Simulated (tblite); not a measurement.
# Run report: C2H5NSi, dissociation calculation

System: C2H5NSi, SMILES N=C1C[SiH2]1.
Method: IPEA1-xTB, U-SCC (tblite 0.8.0).

The geometry comes from this level: GFN2-xTB.

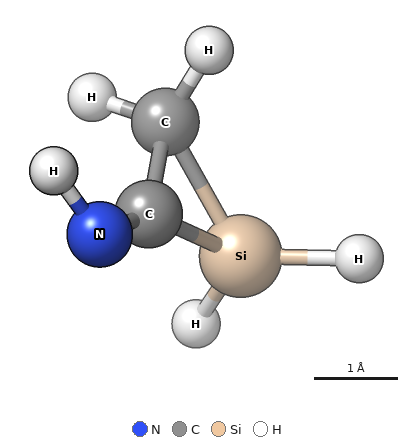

Fig. 1: The input geometry (ball-and-stick view, seen at a tilt). Bond lengths as drawn: C–C 1.51 Å, C–H 1.08 Å, C–N 1.25 Å, C–Si 1.86 to 1.91 Å, H–N 1.02 Å and H–Si 1.45 Å.

Key numbers

| quantity | value |
| --- | --- |
| outcome | converged |
| total energy | −13.216475 hartree |
| basis functions | 34 |
| largest force | 2.327 eV/Å |
| HOMO | −10.43 eV |
| LUMO | −7.15 eV |
| dipole moment | 2.69 D |
| hardware | 1 thread of Intel Xeon @ 2.50GHz (Skylake/Cascade Lake), 189 GiB of memory available, shared host |
| peak memory | 0.069 GiB |

Input (run.py)
```python
"""IPEA1-xTB bond snapping energies"""
import json
import numpy as np
from tblite.interface import Calculator
from tblite.interface import symbols_to_numbers

symbols = list(map(str, np.loadtxt("geom.xyz", skiprows=2, usecols=0, dtype=str, ndmin=1)))
numbers = np.array(symbols_to_numbers(symbols))
positions = np.loadtxt("geom.xyz", skiprows=2, usecols=(1, 2, 3), ndmin=2) / 0.529177210903

def run(atoms, charge, uhf):
    calc = Calculator("IPEA1-xTB", numbers[atoms], positions[atoms], charge=charge, uhf=uhf)
    calc.set("verbosity", 0)
    calc.add("spin-polarization", 1.0)
    return calc.singlepoint()

result = run(list(range(len(numbers))), 0, 0)
a, b = [0, 1, 2, 3, 4, 5, 7, 8], [6]  # atoms on either side of the bond
channels = [[0, 1, 0, 1], [1, 0, -1, 0]]  # charge and unpaired electrons of a, then of b
print(f"whole molecule: E = {result.get('energy'):.8f} Eh")
print("fragment a:", " ".join(symbols[i] for i in a), "  fragment b:", " ".join(symbols[i] for i in b))
de = []
for qa, na, qb, nb in channels:
    ea, eb = run(a, qa, na).get("energy"), run(b, qb, nb).get("energy")
    de.append(float(ea + eb - result.get("energy")))
    print(f"a({qa:+d}, {na}) + b({qb:+d}, {nb}): E(a) = {ea:.6f}, E(b) = {eb:.6f} Eh, snapping energy {de[-1] * 627.5095:.3f} kcal/mol")
out = {k: np.asarray(result.get(k)).tolist() for k in ("energy", "gradient", "charges", "dipole", "orbital-energies", "orbital-occupations")}
out.update(symbols=symbols, positions=(positions * 0.529177210903).tolist(), snap=de)
json.dump(out, open("results.json", "w"))
```

File geom.xyz
```
9

N     -1.175340     0.950150    -1.298790
C     -0.505900     0.314210    -0.462620
C      0.908930     0.179910     0.050470
Si    -0.369510    -0.952020     0.896920
H     -0.650930     1.625160    -1.864450
H      1.305790     1.054450     0.551330
H      1.625800    -0.215540    -0.659700
H     -0.346500    -2.359860     0.548070
H     -0.792350    -0.596460     2.238760
```

Run as:
```bash
python run.py
```

What the program printed
```
whole molecule: E = -13.21647473 Eh
fragment a: N C C Si H H H H   fragment b: H
a(+0, 1) + b(+0, 1): E(a) = -12.574104, E(b) = -0.422487 Eh, snapping energy 137.979 kcal/mol
a(+1, 0) + b(-1, 0): E(a) = -12.121016, E(b) = -0.620929 Eh, snapping energy 297.772 kcal/mol
```

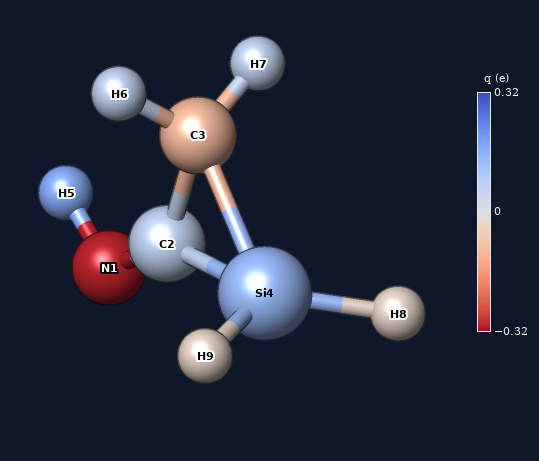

Fig. 2: Mulliken charges, as the colour of each atom (ball-and-stick view, seen at a tilt; atoms are numbered from 1 in the order of the input). By element: N −0.30, C −0.10 to +0.06, Si +0.13 and H −0.03 to +0.16 e.

Run time: the tblite run behind this (9 atoms in its input) took 0.43 s on one thread of Intel Xeon at 2.5 GHz (Skylake/Cascade Lake). The machine was shared with other jobs, which can slow a run.
